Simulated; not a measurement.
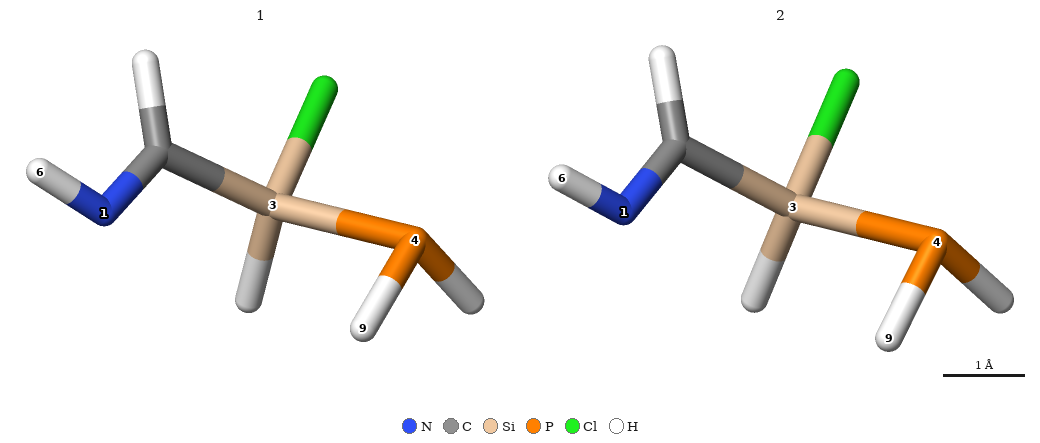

Two geometries of CH5ClNPSi, drawn at one scale. One is the start of a relaxation, the other its converged end. Style: stick. Shown from a free direction.

Theory: RKS B3LYP/6-31G. (no spin polarisation; force threshold 0.015 eV/Å; at most 40 steps)

Which one is relaxed?

Structure 2 is the relaxed one. The run was meant to prepare an end point of a later path (torsion) calculation, from a guessed geometry; whether the relaxed structure still is that end point isn't judged here. After 7 accepted moves (8 points after the start) the energy has fallen by 13.1 kcal/mol. Largest force component: 4.3 eV/Å at the start, 0.0062 eV/Å at the end. The line search rejected the trial step at point 3 of the run, counted from 0. The atom that moves furthest after the best rigid fit is an H atom (0.18 Å). Largest moves by element: H 0.18 Å, P 0.15 Å, Cl 0.15 Å, C 0.09 Å, Si 0.05 Å, N 0.02 Å. Some distances before and after: P–Si 2.210 → 2.339 Å, Cl–Si 2.081 → 2.208 Å, H–P 1.350 → 1.450 Å, C–Si 1.859 → 1.913 Å. Bond angles that change, for instance: P–Si–H 109.5° → 115.9°, C–Si–H 116.1° → 110.9°, N–C–Si 120.2° → 115.5°.

The B3LYP/6-31G relaxation behind this (10 atoms in its input) needed 53 s of wall time on one thread of Arm Neoverse V1, with a peak memory of 0.19 GiB. Command: `dft run input.yaml --threads 1 --pin off --max-ram 2048MiB --backend cpu --events-out ev --progress --plain --runs-dir out`. The host was shared, so the time is rough. The program was a development build.
